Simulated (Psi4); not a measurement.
# Excited-state calculation of SiO$_{2}$

- system: SiO$_{2}$
- method: CIS/6-311++G**, RHF (Psi4 1.11)

The geometry comes from this level: GFN2-xTB.

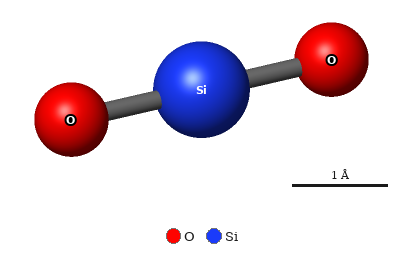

Figure 1. The input geometry (ball-and-stick view, seen at a tilt). Bond lengths as drawn: O–Si 1.49 Å.

The input (o2si.in):
```
memory 1600 MB

molecule mol {
  0 1
  O      0.691230     1.217290     0.513740
  Si    -0.000730     0.000440    -0.000160
  O     -0.690510    -1.217740    -0.513580
  symmetry c1
}

set basis 6-311++G**
set scf_type df
set tdscf_states 6
set tdscf_tda true

energy('td-scf')
```

Hardware: 1 thread of Intel Xeon (Granite Rapids), 64 GiB of memory available, shared host.

Run as:
```bash
psi4 -n 1 o2si.in o2si.out
```

What the program printed:
```
Psi4 1.11 release

   => Loading Basis Set <=

    Name: 6-311++G**
    Role: ORBITAL
    Keyword: BASIS

         ---------------------------------------------------------
                                   SCF
                              RHF Reference
                        1 Threads,   1525 MiB Core
         ---------------------------------------------------------

  ==> Geometry <==

    Molecular point group: c1
    Full point group: Cs

    Geometry (in Angstrom), charge = 0, multiplicity = 1:

       Center              X                  Y                   Z               Mass
    ------------   -----------------  -----------------  -----------------  -----------------
         O            0.823367239058     1.243229545135    -0.000000000000    15.994914619570
         SI          -0.000590813831     0.000362335342    -0.000000000000    27.976926534650
         O           -0.822333838409    -1.243863310897     0.000000000000    15.994914619570

  Running in c1 symmetry.

  Rotational constants: A = 669972.18969  B =      0.23700  C =      0.23700 [cm^-1]
  Rotational constants: A = 20085260953.90984  B =   7105.09607  C =   7105.09356 [MHz]
  Nuclear repulsion =   90.849657212139761

  Charge       = 0
  Multiplicity = 1
  Electrons    = 30
  Nalpha       = 15
  Nbeta        = 15

  ==> Algorithm <==

  SCF Algorithm Type is DF.
  DIIS enabled.
  MOM disabled.
  Fractional occupation disabled.
  Guess Type is SAD.
  Energy threshold   = 1.00e-06
  Density threshold  = 1.00e-06
  Integral threshold = 1.00e-12

  ==> Primary Basis <==

  Basis Set: 6-311++G**
    Blend: 6-311++G**
    Number of shells: 34
    Number of basis functions: 74
    Number of Cartesian functions: 77
    Spherical Harmonics?: true
    Max angular momentum: 2

   => Loading Basis Set <=

    Name: (6-311++G** AUX)
    Role: JKFIT
    Keyword: DF_BASIS_SCF

  ==> Integral Setup <==

  DFHelper Memory: AOs need 0.016 GiB; user supplied 1.118 GiB.
  SCF_SUBTYPE=INCORE selected. In-core MEM_DF algorithm will be used.
  Using in-core AOs.

  ==> MemDFJK: Density-Fitted J/K Matrices <==

    J tasked:                   Yes
    K tasked:                   Yes
    wK tasked:                   No
    Memory [MiB]:              1144
    Algorithm:                 Core
    Schwarz Cutoff:           1E-12
    Mask sparsity (%):       1.4974
    Fitting Condition:        1E-10

   => Auxiliary Basis Set <=

  Basis Set: (6-311++G** AUX)
    Blend: AUG-CC-PVTZ-JKFIT
    Number of shells: 102
    Number of basis functions: 354
    Number of Cartesian functions: 442
    Spherical Harmonics?: true
    Max angular momentum: 4

  Minimum eigenvalue in the overlap matrix is 3.4997162047E-04.
  Reciprocal condition number of the overlap matrix is 6.4106470196E-05.
    Using symmetric orthogonalization.

  ==> Pre-Iterations <==

  SCF Guess: Superposition of Atomic Densities via on-the-fly atomic UHF (no occupation information).

   -------------------------
    Irrep   Nso     Nmo
   -------------------------
     A         74      74
   -------------------------
    Total      74      74
   -------------------------

  ==> Iterations <==

                           Total Energy        Delta E     RMS |[F,P]|

   @DF-RHF iter SAD:  -437.55871135305040   -4.37559e+02   0.00000e+00
   @DF-RHF iter   1:  -438.44837167996388   -8.89660e-01   1.06421e-02 DIIS/ADIIS
   @DF-RHF iter   2:  -438.49449984004548   -4.61282e-02   9.85665e-03 DIIS/ADIIS
   @DF-RHF iter   3:  -438.68673866515098   -1.92239e-01   3.70040e-04 DIIS/ADIIS
   @DF-RHF iter   4:  -438.68703548243923   -2.96817e-04   8.14563e-05 DIIS
   @DF-RHF iter   5:  -438.68705903253465   -2.35501e-05   1.52354e-05 DIIS
   @DF-RHF iter   6:  -438.68706074410500   -1.71157e-06   4.76573e-06 DIIS
   @DF-RHF iter   7:  -438.68706098076052   -2.36656e-07   1.58949e-06 DIIS
   @DF-RHF iter   8:  -438.68706100678429   -2.60238e-08   8.06295e-07 DIIS
  Energy and wave function converged.

  ==> Post-Iterations <==

    Orbital Energies [Eh]
    ---------------------

    Doubly Occupied:

       1A    -68.881505     2A    -20.585178     3A    -20.585156
       4A     -6.231858     5A     -4.338345     6A     -4.338282
       7A     -4.338282     8A     -1.339619     9A     -1.310863
      10A     -0.656843    11A     -0.574979    12A     -0.557691
      13A     -0.557691    14A     -0.515365    15A     -0.515365

    Virtual:

      16A     -0.017234    17A      0.054041    18A      0.054042
      19A      0.076131    20A      0.122191    21A      0.124577
      22A      0.124592    23A      0.240385    24A      0.252265
      25A      0.274120    26A      0.274120    27A      0.338972
      28A      0.343199    29A      0.343199    30A      0.371393
      31A      0.371393    32A      0.421432    33A      0.569001
      34A      0.672226    35A      0.726368    36A      0.726368
      37A      0.854234    38A      0.891541    39A      0.891579
      40A      1.143047    41A      1.287074    42A      1.287916
      43A      1.287917    44A      1.354716    45A      1.354716
      46A      1.384413    47A      1.384413    48A      1.582944
      49A      1.642422    50A      1.734457    51A      2.081714
      52A      3.170137    53A      3.170137    54A      3.192185
      55A      3.192185    56A      3.205408    57A      3.205409
      58A      3.489485    59A      3.489486    60A      3.858907
      61A      3.971820    62A      5.478119    63A      5.478119
      64A      5.552527    65A      5.552527    66A      5.659940
      67A      5.687406    68A      6.643766    69A     12.090173
      70A     12.090174    71A     12.669482    72A     51.490344
      73A     51.625062    74A    144.062162

    Final Occupation by Irrep:
              A
    DOCC [    15 ]
    NA   [    15 ]
    NB   [    15 ]

  @DF-RHF Final Energy:  -438.68706100678429

   => Energetics <=

    Nuclear Repulsion Energy =             90.8496572121397605
    One-Electron Energy =                -788.4194115875275202
    Two-Electron Energy =                 258.8826933686034977
    Total Energy =                       -438.6870610067842904

Computation Completed

Properties will be evaluated at   0.000000,   0.000000,   0.000000 [a0]

Properties computed using the SCF density matrix

 Multipole Moments:

 ------------------------------------------------------------------------------------
     Multipole            Electronic (a.u.)      Nuclear  (a.u.)        Total (a.u.)
 ------------------------------------------------------------------------------------

 L = 1.  Multiply by 2.5417464519 to convert [e a0] to [Debye]
 Dipole X            :         -0.0033055           -0.0000079           -0.0033134
 Dipole Y            :          0.0019844            0.0000049            0.0019893
 Dipole Z            :         -0.0000000           -0.0000000           -0.0000000
 Magnitude           :                                                    0.0038647

 ------------------------------------------------------------------------------------

	total time  =          0 seconds =       0.00 minutes

******************************************************************************************
**********                               WARNING                                **********
**********       The names of excited state variables changed between 1.5       **********
**********     and 1.6. For a quick solution, remove the symmetry specifier     **********
**********   from the variable name. For full details, see 'Notes on Psivars'   **********
**********                        in the documentation.                         **********
******************************************************************************************

         ---------------------------------------------------------
                         TDSCF excitation energies
         ---------------------------------------------------------

  ==> Options <==

     Residual threshold  : 1.0000e-04
     Initial guess       : denominators
     Reference           : RHF
     Solver type         : TDA (Davidson)

  ==> Requested Excitations <==

      6 singlet states with A symmetry

  ==> Seeking the lowest 6 singlet states with A symmetry

                         Generalized Davidson Solver

  ==> Options <==

    Max number of iterations        = 60
    Eigenvector tolerance           = 1.0000e-04
    Max number of expansion vectors = 1200

  => Iterations <=
                           Max[D[value]]     Max[|R|]   # vectors
  DavidsonSolver iter   1:   3.31394e-01  1.08328e-01     24
  DavidsonSolver iter   2:   3.66878e-02  3.14479e-02     30
  DavidsonSolver iter   3:   1.70781e-03  2.11165e-02     36
  DavidsonSolver iter   4:   9.40550e-04  2.58416e-02     42
  DavidsonSolver iter   5:   1.55253e-03  1.81885e-02     48
  DavidsonSolver iter   6:   1.87037e-04  4.23438e-03     54
  DavidsonSolver iter   7:   1.19820e-05  1.08197e-03     58
  DavidsonSolver iter   8:   7.63211e-07  2.49306e-04     60
  DavidsonSolver iter   9:   2.36037e-08  6.56929e-05     61      Converged

******************************************************************************************
**********                               WARNING                                **********
**********  Length-gauge rotatory strengths are **NOT** gauge-origin invariant  **********
******************************************************************************************

                                    Excitation Energy         Total Energy        Oscillator Strength             Rotatory Strength
     #   Sym: GS->ES (Trans)        au              eV              au          au (length)    au (velocity)    au (length)    au (velocity)
    ---- -------------------- --------------- --------------- --------------- --------------- --------------- --------------- ---------------
     1        A->A (1 A)       0.20340         5.53486        -438.48366       0.0000          0.0000          0.0000          0.0000
     2        A->A (1 A)       0.20340         5.53486        -438.48366       0.0000          0.0000         -0.0000         -0.0000
     3        A->A (1 A)       0.26293         7.15481        -438.42413       0.1471          0.0968         -0.0000         -0.0000
     4        A->A (1 A)       0.26293         7.15482        -438.42413       0.1471          0.0968          0.0000          0.0000
     5        A->A (1 A)       0.28076         7.63993        -438.40630       0.0603          0.0915          0.0000          0.0000
     6        A->A (1 A)       0.30619         8.33189        -438.38087       0.0000          0.0000         -0.0000         -0.0000

Contributing excitations
Only contributions with abs(coeff) > 1.00e-01 will be printed:

Excited State    1 (1 A):   0.20340 au   224.01 nm f = 0.0000
  Sums of squares: Xssq =  1.000000e+00
     14a  ->  16a    -0.914629 (83.655%)
     14a  ->  20a    -0.371623 (13.810%)

Excited State    2 (1 A):   0.20340 au   224.01 nm f = 0.0000
  Sums of squares: Xssq =  1.000000e+00
     15a  ->  16a     0.914627 (83.654%)
     15a  ->  20a     0.371584 (13.807%)

Excited State    3 (1 A):   0.26293 au   173.29 nm f = 0.1471
  Sums of squares: Xssq =  1.000000e+00
     12a  ->  16a    -0.117631 ( 1.384%)
     13a  ->  16a    -0.910481 (82.897%)
     13a  ->  20a    -0.348717 (12.160%)

Excited State    4 (1 A):   0.26293 au   173.29 nm f = 0.1471
  Sums of squares: Xssq =  1.000000e+00
     12a  ->  16a     0.910478 (82.897%)
     12a  ->  20a     0.348663 (12.157%)
     13a  ->  16a    -0.117631 ( 1.384%)

Excited State    5 (1 A):   0.28076 au   162.28 nm f = 0.0603
  Sums of squares: Xssq =  1.000000e+00
     11a  ->  16a    -0.839500 (70.476%)
     11a  ->  20a    -0.314859 ( 9.914%)
     14a  ->  17a    -0.200606 ( 4.024%)
     14a  ->  21a    -0.203295 ( 4.133%)
     15a  ->  18a     0.200597 ( 4.024%)
     15a  ->  22a    -0.202706 ( 4.109%)

Excited State    6 (1 A):   0.30619 au   148.81 nm f = 0.0000
  Sums of squares: Xssq =  1.000000e+00
     14a  ->  18a     0.472648 (22.340%)
     14a  ->  22a    -0.493907 (24.394%)
     14a  ->  30a     0.125747 ( 1.581%)
     15a  ->  17a     0.472744 (22.349%)
     15a  ->  21a     0.495458 (24.548%)
     15a  ->  31a     0.125748 ( 1.581%)

******************************************************************************************
**********                               WARNING                                **********
**********       The names of excited state variables changed between 1.5       **********
**********     and 1.6. For a quick solution, remove the symmetry specifier     **********
**********   from the variable name. For full details, see 'Notes on Psivars'   **********
**********                        in the documentation.                         **********
******************************************************************************************

    Psi4 run time: 0:00:01.98
```

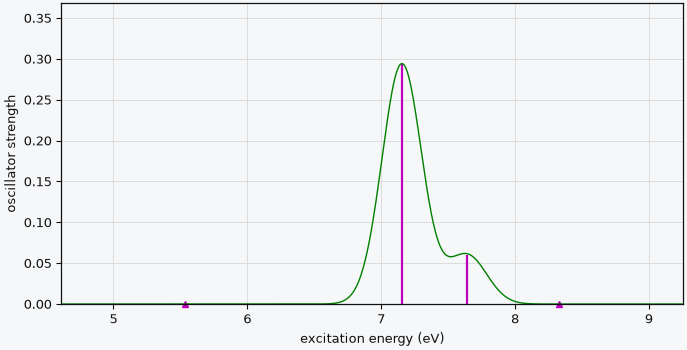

Figure 2. Computed excitations as sticks (degenerate states added up, dark ones marked on the axis), with a Gaussian envelope of 0.35 eV full width at half maximum, scaled to the tallest. Of the 6 states the lowest lies at 5.53 eV (f = 0.000); the strongest line is at 7.15 eV, or 173 nm (f = 0.294, summed over 2 states that lie within 0.004 eV).

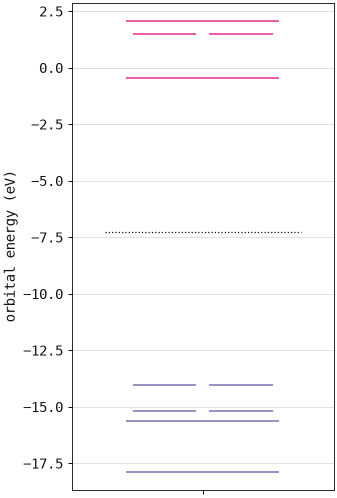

Figure 3. Orbital energies near the frontier (SCF reference); the dotted line parts filled from empty levels, and levels within 0.02 eV of each other stand side by side. Highest filled −14.02 eV, lowest empty −0.47 eV, 13.55 eV apart.

Results in brief:

```csv
quantity,value
outcome,converged
total energy,−438.687061 hartree
basis functions,74
HOMO of the SCF reference,−14.02 eV
LUMO of the SCF reference,−0.47 eV
lowest excitation,5.53 eV
wall time,2.9 s
peak memory,0.22 GiB
```
